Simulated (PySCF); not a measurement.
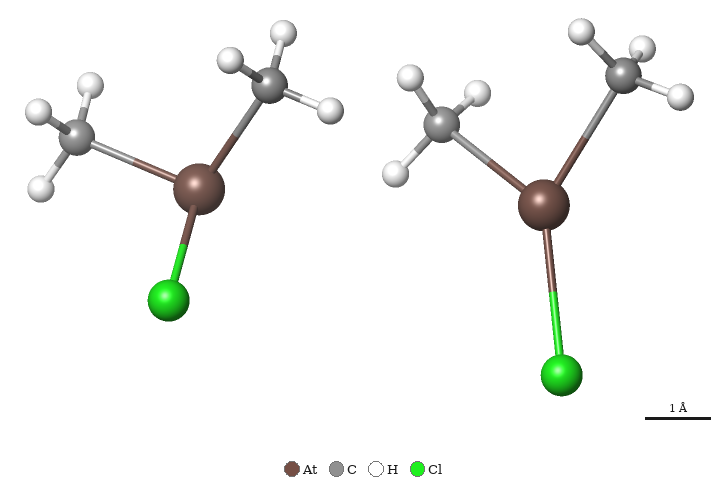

Two geometries of C$_{2}$H$_{6}$AtCl, drawn at one scale. One is the start of a relaxation, the other its converged end. The picture is a ball-and-stick view, seen from a free direction.

Computed with PySCF 2.14.0, RKS BP86, At def2-SVP with ECP60, C def2-SVP, H def2-SVP, Cl def2-SVP; non-relativistic Hamiltonian with scalar-relativistic core potentials; density fitting. Settings: symmetry kept (Cs).

> Which one is relaxed?

The right one is the relaxed one. The largest move after the best rigid fit is that of the Cl atom, 1.27 Å. Largest moves by element: Cl 1.27 Å, At 0.69 Å, H 0.55 Å, C 0.21 Å. Near-neighbour distances that change, for instance: At–Cl 2.362 → 2.732 Å, At–C 2.185 → 2.379 Å, C–H 1.090 → 1.104 Å. Bond angles that change, for instance: C–At–Cl 108.9° → 135.2°, C–At–C 108.9° → 89.7°, At–C–H 109.5° → 104.3°. The energy falls by 309.8 kJ/mol in 22 geometry steps. Largest force component: 6.6 eV/Å at the start, 0.013 eV/Å at the end.

Cost: the PySCF run behind this (10 atoms in its input) took 74 s of wall time on 2 threads of Arm Neoverse V2. The host was shared with other jobs.
